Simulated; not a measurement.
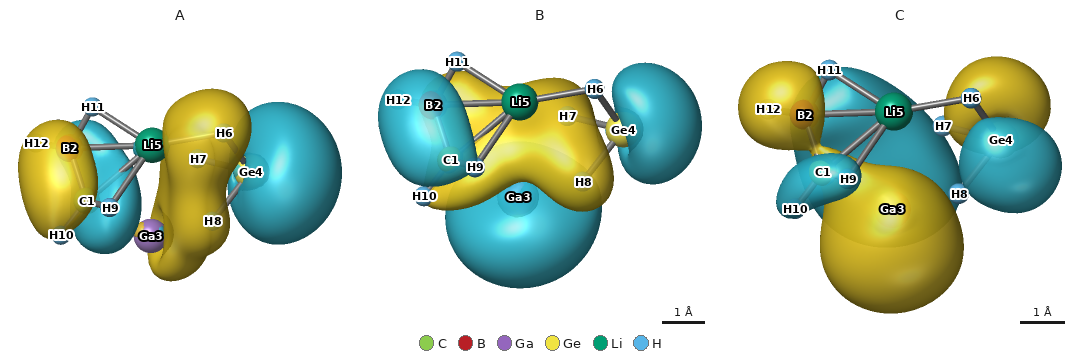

CH₇BGaGeLi. Three frontier orbitals at ±0.06 Å⁻³ᐟ² (yellow and cyan are the two phases), in no order.

Geometry: B3LYP/6-31G*.

Theory: isolated molecule in a Gaussian basis; Kohn-Sham density functional theory, functional PBE0.

```xyz
12

C    -0.2593   -0.2451   -0.1650
B    -1.1767    0.8329   -0.6239
Ga    1.9270    0.7826    0.0625
Ge    1.4456    2.0494    2.9309
Li   -0.6301    1.0710    1.5303
H    -0.1547    1.6948    3.2013
H     1.0328    2.4254    1.3426
H     1.6276    0.5227    2.2885
H    -0.3071   -0.7587    0.8081
H     0.1392   -0.9353   -0.9113
H    -1.8049    1.5249    0.1632
H    -1.2756    1.1633   -1.7680
```

Question: Which picture is the HOMO−1, the HOMO and the LUMO?

Answer: A is the HOMO−1 (−6.73 eV). Its weight (Hirshfeld) is mainly on Ge4 (about 50 %), C1 (about 15 %), Ga3 (about 5 %), H6 (about 5 %) and B2 (about 5 %). B is the HOMO (−6.42 eV). By Hirshfeld shares it lies mainly on Ga3 (about 45 %), Ge4 (about 20 %), C1 (about 15 %) and B2 (about 10 %). C is the LUMO (−1.86 eV). By Hirshfeld shares it lies mainly on Ga3 (about 55 %), Ge4 (about 15 %) and B2 (about 10 %).

Question: What is the HOMO–LUMO gap?

Answer: 4.56 eV between the orbital energies.

The run behind this (12 atoms in its input) took 32 s of wall time on 2 threads of AMD EPYC (Zen 3). Command: `dft run input.yaml --threads 2 --pin off --max-ram 4350MiB --events-out events.jsonl --progress --plain --runs-dir runs`. The host was shared, so the time is rough. The program was a development build.
